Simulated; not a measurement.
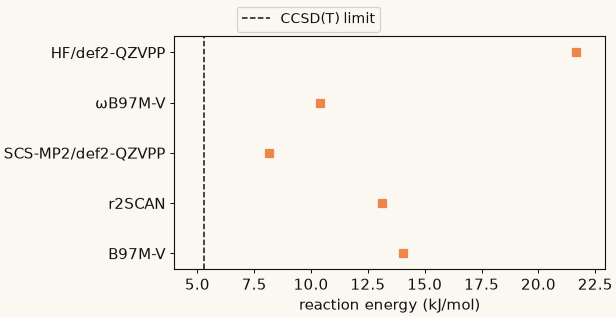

Electronic reaction energy of BSiH₃OF₂ (FB(F)O[SiH3]) + CH₄O (CO) → CH₆BFO₂Si (COB(F)O[SiH3]) + HF (F) (SMILES in brackets) at several levels (functionals in def2-TZVPP unless a basis is named), isolated molecules at PBE0-D4 triple-zeta geometries, minima by their frequencies, no zero-point or thermal terms. The line is frozen-core CCSD(T) at the basis limit (MP2 extrapolated from triple and quadruple zeta, plus CCSD(T) less MP2 in a smaller set). No dispersion term is added to r2SCAN. The distance of SCS-MP2/def2-QZVPP to the limit includes basis error.

Question: What range do the values span, the line included?

Answer: From 5.3 kJ/mol (CCSD(T) limit) to 21.6 kJ/mol (HF/def2-QZVPP).

Question: What do zero-point energy and temperature add?

Answer: Zero-point change −4.1 kJ/mol; at 298.15 K and 1 bar the CCSD(T) limit plus thermal terms gives an enthalpy of reaction of 3.8 and a free energy of 10.6 kJ/mol (harmonic PBE0-D4 modes, ideal gas).

Known limits of this run: one conformer of each flexible molecule.
